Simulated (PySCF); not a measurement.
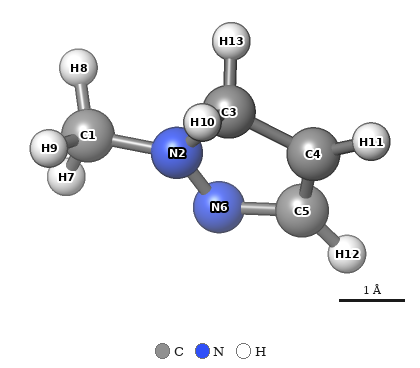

Fig. 1: The starting structure (ball-and-stick view, seen at a tilt; atoms are numbered from 1 in the order of the input). Bond lengths as drawn: C–C 1.36 to 1.48 Å, C–H 1.07 to 1.10 Å, C–N 1.36 to 1.44 Å and N–N 1.25 Å.

## C4H7N2 (charge +1): geometry relaxation

C4H7N2, charge +1, SMILES C[N+]1=NC=CC1, computed with PBE0-D3(BJ)/def2-SVP geometry optimisation, gas phase (PySCF 2.14.0).

### The program's output
```
step   0  E = -265.33539754  max force = 0.016182
step   1  E = -265.33720531  max force = 0.003287
step   2  E = -265.33722256  max force = 0.000197
step   3  E = -265.33722203  max force = 0.000042
optimisation converged
```

### Trajectory as extended XYZ (Å, eV, eV/Å), 4 frames, from step=0 to step=3
```
13
Properties=species:S:1:pos:R:3:forces:R:3 step=0 energy=-7220.14393
C     1.8384    0.2048    0.1694    0.8321   0.0963   0.1043
N     0.4244    0.1542    0.0187   -0.4939  -0.1406  -0.0791
C    -0.3409   -1.0247   -0.3050   -0.6290   0.1469  -0.0387
C    -1.7146   -0.4823   -0.3341    0.6568   0.3286   0.1409
C    -1.6028    0.8418   -0.0457   -0.3729  -0.7608  -0.1963
N    -0.2991    1.1702    0.1572    0.7474   0.5537   0.1882
H     2.1259    1.2249    0.4227   -0.0095   0.2218   0.0499
H     2.3383   -0.0921   -0.7554    0.0213  -0.0790  -0.3029
H     2.1688   -0.4720    0.9601   -0.0271  -0.1999   0.2464
H    -0.2072   -1.8154    0.4433    0.1165  -0.1792   0.2999
H    -2.6036   -1.0449   -0.5435   -0.5727  -0.3772  -0.1366
H    -2.3574    1.6002    0.0348   -0.4502   0.4464   0.0485
H    -0.0302   -1.4609   -1.2618    0.1812  -0.0571  -0.3246
13
Properties=species:S:1:pos:R:3:forces:R:3 step=1 energy=-7220.19312
C     1.8642    0.1999    0.1711   -0.0130  -0.0410  -0.0081
N     0.4224    0.1588    0.0177   -0.0129   0.0611   0.0082
C    -0.3530   -1.0227   -0.3104    0.0996  -0.0866  -0.0052
C    -1.7190   -0.4810   -0.3346   -0.1690  -0.1044  -0.0396
C    -1.6164    0.8389   -0.0450   -0.0637   0.1108   0.0153
N    -0.2918    1.1816    0.1619    0.0509   0.0017   0.0076
H     2.1441    1.2270    0.4244    0.0083   0.0358   0.0073
H     2.3379   -0.1064   -0.7722    0.0167  -0.0051  -0.0073
H     2.1633   -0.4894    0.9733    0.0138  -0.0080   0.0075
H    -0.1922   -1.8089    0.4535   -0.0147   0.0234  -0.0249
H    -2.6234   -1.0568   -0.5479    0.0707   0.0457   0.0166
H    -2.3824    1.6107    0.0403    0.0335  -0.0473  -0.0049
H    -0.0156   -1.4450   -1.2774   -0.0202   0.0139   0.0274
13
Properties=species:S:1:pos:R:3:forces:R:3 step=2 energy=-7220.19359
C     1.8649    0.1983    0.1710    0.0009   0.0074   0.0031
N     0.4225    0.1599    0.0177    0.0028  -0.0101  -0.0029
C    -0.3523   -1.0226   -0.3128   -0.0089   0.0028   0.0000
C    -1.7212   -0.4808   -0.3350    0.0079   0.0024   0.0020
C    -1.6174    0.8397   -0.0420   -0.0039  -0.0021  -0.0026
N    -0.2914    1.1819    0.1649   -0.0043   0.0051   0.0015
H     2.1463    1.2267    0.4230    0.0005  -0.0045  -0.0020
H     2.3397   -0.1102   -0.7715   -0.0008   0.0000   0.0010
H     2.1642   -0.4899    0.9746   -0.0009   0.0008  -0.0008
H    -0.1931   -1.8093    0.4490    0.0020  -0.0022  -0.0007
H    -2.6237   -1.0550   -0.5485   -0.0004   0.0010  -0.0004
H    -2.3834    1.6091    0.0452    0.0036  -0.0001   0.0018
H    -0.0180   -1.4412   -1.2812    0.0014  -0.0006   0.0000
13
Properties=species:S:1:pos:R:3:forces:R:3 step=3 energy=-7220.19357
C     1.8650    0.1976    0.1710    0.0000  -0.0012   0.0008
N     0.4226    0.1594    0.0176   -0.0003   0.0020  -0.0006
C    -0.3528   -1.0222   -0.3147   -0.0008   0.0013   0.0006
C    -1.7214   -0.4799   -0.3349    0.0020   0.0019   0.0010
C    -1.6171    0.8399   -0.0397    0.0018  -0.0021  -0.0014
N    -0.2910    1.1814    0.1671   -0.0001  -0.0019   0.0005
H     2.1470    1.2260    0.4214    0.0000   0.0000  -0.0009
H     2.3397   -0.1127   -0.7710   -0.0003  -0.0001   0.0004
H     2.1639   -0.4896    0.9756   -0.0002   0.0004  -0.0001
H    -0.1930   -1.8107    0.4452    0.0002  -0.0012   0.0000
H    -2.6243   -1.0533   -0.5490   -0.0014  -0.0004  -0.0007
H    -2.3826    1.6096    0.0496   -0.0009   0.0010   0.0012
H    -0.0190   -1.4391   -1.2839    0.0000   0.0004  -0.0008
```

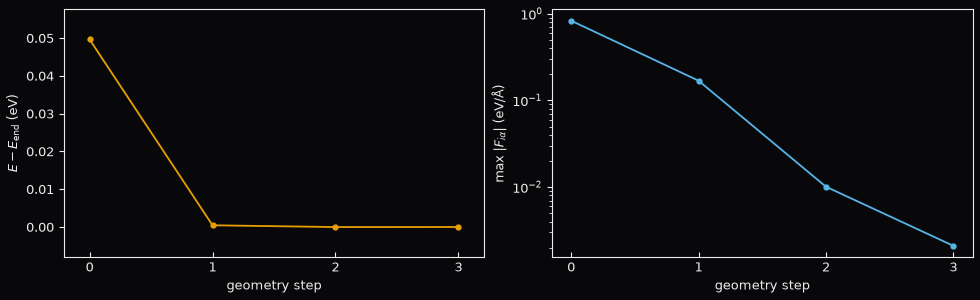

Fig. 2: Progress of the relaxation, step by step (steps are counted from 0).

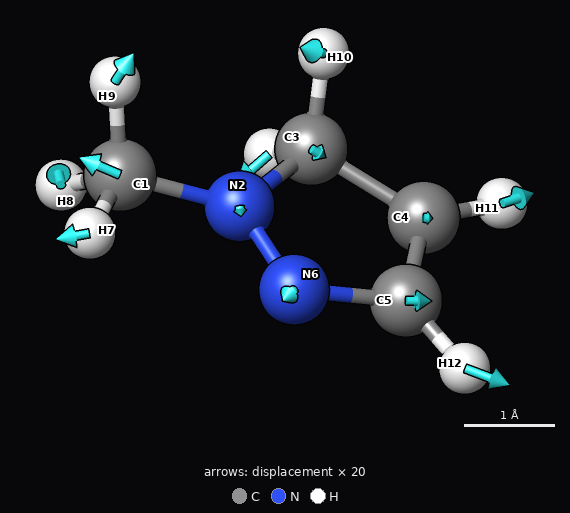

Fig. 3: The starting structure with the displacements as teal arrows, magnified 20 times (ball-and-stick view, seen at a tilt). The two geometries are laid on each other by the best rigid fit. The energy falls by 0.050 eV in 3 geometry steps. The largest force component goes from 0.83 to 0.0021 eV/Å. The atom that moves furthest after the best rigid fit is H12 (0.028 Å). By element the largest moves are H 0.028 Å, C 0.027 Å, N 0.014 Å. Among the contacts that change: C1–N2 1.423 → 1.451 Å, C5–N6 1.360 → 1.385 Å, C4–H11 1.073 → 1.091 Å, C3–H10 1.097 → 1.107 Å. (Atoms are counted from 1 in the order of the input.)

This output came from the following input.

### Input
```
{"job": {"xc": "PBE0", "basis": "def2-SVP", "d3": "d3bj", "grid": 1, "kind": "geom"}, "charge": 1, "multiplicity": 1}
C      1.838413     0.204838     0.169380
N      0.424353     0.154148     0.018726
C     -0.340929    -1.024658    -0.304970
C     -1.714613    -0.482303    -0.334123
C     -1.602823     0.841841    -0.045747
N     -0.299133     1.170211     0.157199
H      2.125908     1.224894     0.422680
H      2.338268    -0.092143    -0.755393
H      2.168755    -0.472024     0.960130
H     -0.207245    -1.815364     0.443260
H     -2.603593    -1.044876    -0.543483
H     -2.357387     1.600230     0.034814
H     -0.030253    -1.460868    -1.261789
```

The first line tells a small driver script what to run in PySCF; the rest is the geometry in Å.

Launch command:
```bash
OMP_NUM_THREADS=1 python <driver script> task.json out
```

### Summary

| quantity | value |
| --- | --- |
| outcome | converged |
| total energy | −265.337222 hartree |
| point group | Cs |
| hardware | 1 CPU thread, shared host |
| wall time | 18 s |
| peak memory | 0.52 GiB |

Hardware: one thread of Arm Neoverse V1. The machine was shared with other jobs.
